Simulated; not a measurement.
# Phonon-limited resistivity of Cu-Rh-Rh-Cu stack of (111) layers, part 3 of 4

Aim: how strongly do electrons couple to phonons in Cu-Rh-Rh-Cu stack of (111) layers, and what resistivity does that give?

DFT PBEsol, scalar-relativistic, plane waves, PAW; PAW set soft_1.

So far. Step 5 (Phonons by linear response: q 2×2×1, k 8×8×1): Among the solved wavevectors the lowest mode, translations apart, is 64.2 cm⁻¹, so these are real on this k mesh. Step 6 (Coupling and resistivity: q 2×2×1, k 8×8×1, scattering …): The run stops because a mode is imaginary on the scattering mesh, where no scattering rate is defined; denser k meshes, other smearings and, between solved wavevectors, finer q meshes show whether the instability is real.

### Step 7. Resistivity: q 3×3×1, k 9×9×1, scattering 18×18×1

The next rung changes the q mesh, which sets the reach of the force constants and couplings; the k mesh of the density and its response; the scattering mesh, which samples the Fermi surface.

Input file input.yaml:

```yaml
crystal:
  lattice:
    - [2.6137113438, -2.8081e-06, 0.0]
    - [-1.30685324, 2.2635418259, 0.0]
    - [0.0, 0.0, 36.9635839278]
  atoms:
    - { symbol: Cu, position: [0.0, 0.0, 0.1513087328] }
    - { symbol: Rh, position: [0.3333333333, 0.6666666667, 0.20835199] }
    - { symbol: Rh, position: [0.6666666667, 0.3333333333, 0.2672996685] }
    - { symbol: Cu, position: [0.0, 0.0, 0.3243429257] }
  periodic: [true, true, false]
kpoints:
  mp_grid: { grid: [9, 9, 1] }
hamiltonian:
  xc: pbesol
  pseudopotentials: { kind: paw, paw: { folder: soft_1 }, xc_functional: pbe }
scf:
  occupations: { method: methfessel_paxton, width: 0.2 }
output:
  eigenvalues: true
phonons:
  method: dfpt
  qmesh: [3, 3, 1]
  temperatures: { t_max: 1000, t_step: 50 }
  qpath:
    path:
      - [0.0, 0.0, 0.0]
      - [0.5, 0.0, 0.0]
      - [0.33333333, 0.33333333, 0.0]
      - [0.0, 0.0, 0.0]
    npoints: 10
  electrical_resistivity:
    mesh: [18, 18, 1]
    temperatures: [20.0, 50.0, 77.0, 100.0, 150.0, 200.0, 300.0, 400.0, 600.0, 800.0]
  superconductivity: { mesh: [18, 18, 1] }
```

On the command line:

```
$ dft run input.yaml --threads 4 --pin off --max-ram 12288MiB --backend cpu --events-out ev --progress --plain --runs-dir out
```

Numbers of over 12 decimals in the logs are rounded to 6 here.

What it wrote:

```text
[...]
Crystal: 4 atoms, lattice volume = 218.685 Å³
Basis set: ecut = 420 eV, 4377 PW (Γ), exchange–correlation on 36×36×500 points (8 copies of the dense FFT grid, shifted against one another)
Bands: 44, of which v1, the nominal top of the filled ones, is band 36 counted from 1 (35 counted from 0)
Symmetry: 12 space group operations
k-points: 12 of 81 (irreducible under 6 space group operations, time reversal used)
[...]
SCF iter   1: F=—  HF=-25857.800618 eV  |F-HF|=—  |Δ(HF+E_count)|=         —  Δρ=1.69e-1  dr2=7.64e1  ethr=3.10e-3  ⟨swp⟩=18.4  Hψ=4306  notcnv=0
[...]
SCF iter  17: F=-25853.521662 eV  HF=-25853.521662 eV  |F-HF|=8.37e-11  |Δ(HF+E_count)|=   2.04e-9  S|Δr|=    0.00e0  Δρ=4.01e-8  dr2=2.71e-12  ethr=1.00e-12  ⟨swp⟩=23.4  Hψ=4526  notcnv=0
SCF 1 converged in 17 iterations: F = -25853.521662 eV  dr2 = 2.71e-12
[...]
k-points: 12 of 81
SCF iter   1: F=—  HF=-25857.800618 eV  |F-HF|=—  |Δ(HF+E_count)|=         —  Δρ=1.69e-1  dr2=7.64e1  ethr=3.10e-3  ⟨swp⟩=18.4  Hψ=4306  notcnv=0
[...]
SCF iter  17: F=-25853.521662 eV  HF=-25853.521662 eV  |F-HF|=2.95e-10  |Δ(HF+E_count)|=   2.04e-9  S|Δr|=    0.00e0  Δρ=3.94e-8  dr2=2.53e-12  ethr=1.00e-12  ⟨swp⟩=4.4  Hψ=1522  notcnv=0
SCF 2 converged in 17 iterations: F = -25853.521662 eV  dr2 = 2.53e-12
[...]
SCF converged after 17 iterations
[...]
Free energy (F): -25853.521662 eV
[...]
Internal energy: -25853.500360 eV  (E = F + TS)
E sigma→0 (E₀):  -25853.516337 eV
Entropy (-TS):   -0.021302 eV (-5.325 meV/atom)
Fermi energy:    -4.898991 eV
[...]
--- Band table (eV; the first three rows and the last of 12) ---
  k-point 0: bands = [... 32 lower, -6.5881, -6.4971, -6.4971, -5.6324, -5.6324, -5.4467, -4.6828, -4.6828, ... 4 higher]
  k-point 1: bands = [... 32 lower, -6.7474, -6.6526, -6.4849, -6.0381, -5.7069, -5.3743, -4.6676, -4.5039, ... 4 higher]
  k-point 2: bands = [... 32 lower, -6.8048, -6.5880, -6.2124, -6.1669, -5.6964, -4.8898, -4.6693, -3.1394, ... 4 higher]
  k-point 11: bands = [... 32 lower, -6.3078, -5.9207, -4.9127, -4.9127, 0.2424, 0.2424, 0.4205, 0.4205, ... 4 higher]
  ° read free of the cell's end (the report's vacuum.weakly_bound_levels)
[...]
ASR residual: 4.482e-5 → 0.000e0 eV/Å²; symmetrization residual: 5.352e-7 eV/Å²
[...]
ASR residual per site (eV/Å²): 4.28e-5 4.48e-5 4.46e-5 4.10e-5
[...]
--- Phonons (arbitrary-q DFPT): 3 irreducible q on the 3×3×1 mesh ---
[...]
interpolated dispersion: 31 rows × 12 modes
[...]
zero-point energy: 0.114323 eV/cell   skipped modes (ω ≤ 0): 3   left out of the sums: 3.43e-4 of the cell's modes: C_V's classical limit lies that fraction below 3 k_B per atom; for a crystal, a wire or a layer, F and S can be off by more, and a phonons.interpolated_qmesh denser along its periods is the remedy for the sampling
--- Electrical resistivity: potentials and phonons of a 3×3×1 supercell ---
  scattering by harmonic phonons alone, with no dipole-dipole term; scattering by other electrons, impurities, surfaces and spin disorder is left out, and so is spin–orbit coupling
  the resistivity is that of a variational response, whose dependence on the energy is improved iteratively
  tensors lie in the sheet's plane, the Hall coefficient along its normal; that, the resistivity and the plasma energy are of the whole cell, vacuum included; the cell is 36.964 Å high
  at the Fermi level of each mesh (of a tensor half of its trace):
           mesh   spin    states/(eV spin)  plasma energy (eV)         λ      λ_tr    ħω_log (meV)
        18×18×1                     2.2591              3.3071    0.3925    0.4601          17.673
          9×9×1                     5.8867              3.7360    0.6199    1.0926          16.927
  resistivity on the deck's mesh, µΩ·cm:
     T (K)       trace/2  mesh converged            xx            yy            zz    lowest order   relaxation time
     20.00     3.2723e-2              no     3.2723e-2     3.2723e-2      0.0000e0       6.7150e-2         3.7811e-2
     50.00      1.8395e0              no      1.8395e0      1.8395e0      0.0000e0        2.7540e0          1.8495e0
     77.00      5.9022e0              no      5.9022e0      5.9022e0      0.0000e0        7.6570e0          5.7942e0
    100.00      1.0085e1              no      1.0085e1      1.0085e1      0.0000e0        1.2300e1          9.8008e0
    150.00      1.9148e1              no      1.9148e1      1.9148e1      0.0000e0        2.2075e1          1.8421e1
    200.00      2.7390e1              no      2.7390e1      2.7390e1      0.0000e0        3.1028e1          2.6241e1
    300.00      4.2107e1              no      4.2107e1      4.2107e1      0.0000e0        4.7366e1          4.0195e1
    400.00      5.5951e1              no      5.5951e1      5.5951e1      0.0000e0        6.2903e1          5.3349e1
    600.00      8.3326e1              no      8.3326e1      8.3326e1      0.0000e0        9.3899e1          7.9403e1
    800.00      1.1045e2              no      1.1045e2      1.1045e2      0.0000e0        1.2519e2          1.0524e2
  sheet resistance at 20 K: 0.08853 Ω
  mean free path at 20 K (of a tensor half of its trace): 9971 nm by what each carries, 6454 by the Fermi surface alone
  sheet resistance at 50 K: 4.977 Ω
[...]
sheet resistance at 77 K: 15.97 Ω
[...]
sheet resistance at 100 K: 27.28 Ω
[...]
sheet resistance at 150 K: 51.80 Ω
[...]
Hall coefficient in a weak field at 150 K (along the normal): 1.124e-10 m³/C (as a tensor it moves by 28.2 % between the two finest meshes); by each state's relaxation time: 6.957e-11 m³/C; by a constant relaxation time: 5.138e-10 m³/C
  sheet resistance at 200 K: 74.10 Ω
[...]
sheet resistance at 300 K: 113.9 Ω
[...]
sheet resistance at 400 K: 151.4 Ω
[...]
sheet resistance at 600 K: 225.4 Ω
[...]
sheet resistance at 800 K: 298.8 Ω
[...]
the resistivity times a path that all electrons share, by the Fermi surface of the deck's mesh alone (half of the trace): 2.112e-15 Ω·m²
  not converged in the mesh (λ; λ_tr; the resistivity at 20 K by 26.10 %; the resistivity at 50 K by 21.24 %; the resistivity at 77 K by 12.71 %; the resistivity at 100 K by 8.15 %; the resistivity at 150 K by 4.99 %; the resistivity at 200 K by 5.41 %; the resistivity at 300 K by 7.29 %; the resistivity at 400 K by 8.71 %; the resistivity at 600 K by 10.35 %; the resistivity at 800 K by 10.74 %): between neighbourin [...]
  vibrations of 9 cells: unjudged by the run; compare a larger repeat
  the changes of the potential over all sites missed a rigid shift's by 0.05 % (the site terms' by 0.01 %)
  at the force constants' own smearing the fine mesh and the k-points of their solves give squared frequencies that differ by 38.3 % of the larger at the most, at (0.3333, 0.3333, 0)
--- Superconductivity: potentials and phonons of a 3×3×1 supercell ---
           mesh         λ    ħω_log (meV)  μ* declared at (meV)
        18×18×1    0.3925          17.673               19.870
          9×9×1    0.6199          16.927               19.207
  λ by the species' shares of the modes' patterns: Cu 0.1730, Rh 0.2195
  with the Fermi level up to 34.0 meV (the hardest mode) off, states and modes as they are: density of states 1.8250 to 7.0697 /eV of one spin and cell, λ 0.3179 to 0.7370
  transition temperature on the deck's mesh (K), isotropic and anisotropic, restricted to the Fermi surface (FSR) and over the full bandwidth (FBW), and the last with the density of states resolved in a narrower window:
        μ*   McMillan   Allen–Dynes      iso. FSR      iso. FBW    aniso. FSR    aniso. FBW  narrow window
      0.08      1.220         1.239         1.147         1.367         1.668         1.751          1.748
      0.10      0.771         0.782         0.705         0.825         1.155         1.192          1.192
      0.12      0.444         0.450         0.396         0.453         0.765         0.777          0.779
      0.13      0.322         0.326         0.285         0.321         0.612         0.616          0.618
      0.14      0.225         0.228         0.198         0.220         0.483         0.482          0.485
      0.16      0.096         0.097    none_found    none_found         0.289         0.283          0.287
      0.20      0.007         0.007    none_found    none_found    none_found    none_found     none_found
  none_found: no transition down to 0.1 K
  isotope coefficients −∂ln Tc/∂ln M under μ* = 0.13, the force constants as they are, of the isotropic transitions restricted to the Fermi surface and over the full bandwidth: Cu 0.068 and 0.082, Rh 0.139 and 0.204
  gaps at the Fermi level over the full bandwidth under μ* = 0.1, 0.298 K: 0.033 to 0.295 meV
[...]
not converged in the mesh (λ, the transition temperature): between neighbouring meshes, the two finest first, λ moves by 57.94 % and the anisotropic transition temperature over the full bandwidth at μ* = 0.13 by 721.93 %; converged means that the two finest part by at most 2.00 % and 5.00 %
  vibrations of 9 cells: unjudged by the run; compare a larger repeat
[...]
```

Run time: 12 min. Hardware: 4 threads of Arm Neoverse V1, shared host; peak memory 2.8 GiB.

Numbers from this step:

| Item | Value |
| --- | --- |
| zero point energy | 0.1143 eV/cell |
| share of imaginary modes in the plain interpolation between solved wavevectors | 0 |
| highest frequency, solved or plainly interpolated | 260.5 cm⁻¹ |
| cell height | 36.96 Å |
| sheet resistance 300K | 113.9 Ω/square, mean in the plane |
| resistivity at 300 K | 42.11 μΩ cm, mean of the axes, of the whole cell with its vacuum |
| coupling constant λ | 0.3925 |
| density of states at the Fermi level | 2.259 states/eV a spin and cell |
| log mean phonon energy ħω_log | 17.67 meV |
| transport coupling constant λ_tr | 0.4601, 0.4601, 0 (xx, yy, zz) |
| Drude plasma energy | 3.307, 3.307, 0 eV (xx, yy, zz), of the whole cell with its vacuum |
| second-moment phonon energy ħω₂ | 19.87 meV |

The Eliashberg function α²F has structure finer than the step of the table below, so its rows give means over 2 meV, whole bins alone (the curve runs from 0.133 to 33.9 meV). Peaks (meV: height): α²F 11.6: 0.663, 15.8: 0.387, 16.9: 0.451, 23.2: 0.314, 24.0: 0.357, 25.6: 0.249, 32.5: 0.214; α²F tr 11.6: 0.547, 15.8: 0.501, 16.9: 0.382, 19.2: 0.320, 22.7: 0.455, 24.0: 0.443, 32.5: 0.365.

Table of Eliashberg function α²F by phonon energy; means over each step:

```tsv
phonon energy (meV)	α²F	α²F tr
2	2.4e-4	1.3e-4
4	0.00118	8.4e-4
6	0.00310	0.00227
8	0.0100	0.00564
10	0.0227	0.0182
12	0.216	0.222
14	0.111	0.133
16	0.301	0.306
18	0.138	0.164
20	0.120	0.152
22	0.170	0.231
24	0.226	0.285
26	0.127	0.178
28	0.105	0.132
30	0.119	0.155
32	0.148	0.244
```

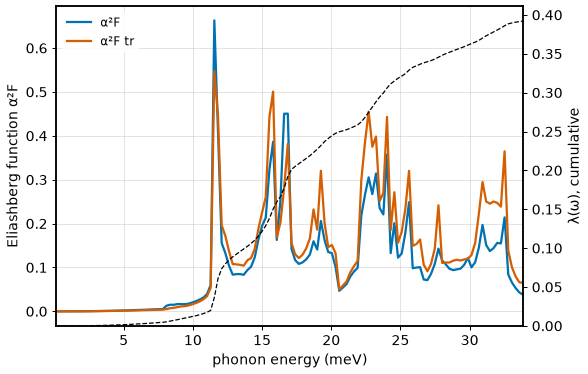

Eliashberg function α²F, plotted against phonon energy. The dashed line is the running λ.

The run reports squared frequencies that differ by up to 38 % between the solve mesh and the fine mesh. By its own test the run is not converged in the mesh. λ = 0.393 and 114 Ω per square at 300 K. The run's own test puts 7 % between its two finest meshes on the component of the resistivity at 300 K that moves most, so it is not converged. By the run's own test λ moves by 58 % between its two finest scattering meshes.

### Step 8. Electron–phonon run: scattering mesh 24×24×1

The next rung changes the scattering mesh, which samples the Fermi surface.

Edit input.yaml of step 7 so:

```diff
@@ -32,4 +32,4 @@
   electrical_resistivity:
-    mesh: [18, 18, 1]
+    mesh: [24, 24, 1]
     temperatures: [20.0, 50.0, 77.0, 100.0, 150.0, 200.0, 300.0, 400.0, 600.0, 800.0]
-  superconductivity: { mesh: [18, 18, 1] }
+  superconductivity: { mesh: [24, 24, 1] }
```

What it wrote:

```text
[...]
Crystal: 4 atoms, lattice volume = 218.685 Å³
Basis set: ecut = 420 eV, 4377 PW (Γ), exchange–correlation on 36×36×500 points (8 copies of the dense FFT grid, shifted against one another)
Bands: 44, of which v1, the nominal top of the filled ones, is band 36 counted from 1 (35 counted from 0)
Symmetry: 12 space group operations
[...]
0.13      1.712         1.745         1.538         1.570         2.375         2.461          2.450
      0.14      1.426         1.453         1.265         1.280         2.064         2.136          2.131
      0.16      0.943         0.960         0.819         0.803         1.529         1.568          1.574
      0.20      0.318         0.323         0.271         0.227         0.773         0.752          0.773
[...]
vibrations of 9 cells: unjudged by the run; compare a larger repeat
[...]
[key lines of the parts left out:]
SCF converged after 17 iterations
Free energy (F): -25853.521662 eV
Fermi energy:    -4.898991 eV
```

Run time: 12 min. Hardware: 4 threads; peak memory 2.8 GiB; 44 min of CPU time.

This step gave:

* sheet resistance 300K: 114.2 Ω/square, mean in the plane
* resistivity at 300 K: 42.2 μΩ cm, mean of the axes, of the whole cell with its vacuum
* coupling constant λ: 0.5156
* density of states at the Fermi level: 2.974 states/eV a spin and cell
* log mean phonon energy ħω_log: 17.29 meV
* transport coupling constant λ_tr: 0.5774, 0.5774, 0 (xx, yy, zz)
* Drude plasma energy: 3.221, 3.221, 0 eV (xx, yy, zz), of the whole cell with its vacuum
* second-moment phonon energy ħω₂: 19.46 meV

The Eliashberg function α²F has structure finer than the step of the table below, so its rows give means over 2 meV, whole bins alone (the curve runs from 0.133 to 33.9 meV). Peaks (meV: height): α²F 11.6: 0.980, 15.8: 0.497, 16.6: 0.721, 19.2: 0.244, 23.2: 0.462, 24.0: 0.451, 25.6: 0.32; α²F tr 11.6: 0.700, 15.5: 0.676, 16.9: 0.496, 23.2: 0.557, 24.0: 0.636, 24.6: 0.358, 25.6: 0.382.

The Eliashberg function α²F by phonon energy; means over each step:

```tsv
phonon energy (meV)	α²F	α²F tr
2	5.3e-4	2.4e-4
4	0.00243	0.00102
6	0.00423	0.00295
8	0.0148	0.00898
10	0.0262	0.0241
12	0.306	0.290
14	0.146	0.167
16	0.423	0.425
18	0.157	0.197
20	0.147	0.175
22	0.234	0.282
24	0.311	0.398
26	0.150	0.203
28	0.132	0.147
30	0.130	0.159
32	0.160	0.266
```

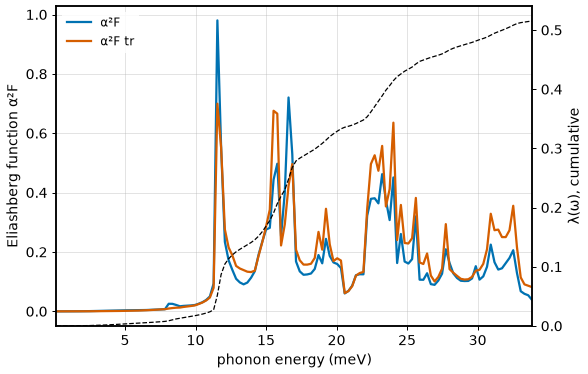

Eliashberg function α²F, plotted against phonon energy. The dashed line is the running λ.

The run reports squared frequencies that differ by up to 38 % between the solve mesh and the fine mesh. By its own test the run is not converged in the mesh. λ = 0.516 and 114 Ω per square at 300 K, against 0.393 and 114 in the run with q 3×3×1, k 9×9×1, scattering 18×18×1 (+31.4 % and +0.3 %). By the run's own test λ moves by 27 % between its two finest scattering meshes.

[end of part 3 of 4]

[Logs are printed without paths, hosts, clocks, repeated set-up lines and the standing remarks that a program may print on its own settings, such as how far it seeks lower states.]

[Hosts, paths, dates, database ids (printed as entryN), source tags and the programs' standing remarks are cut or masked in the printed files.]
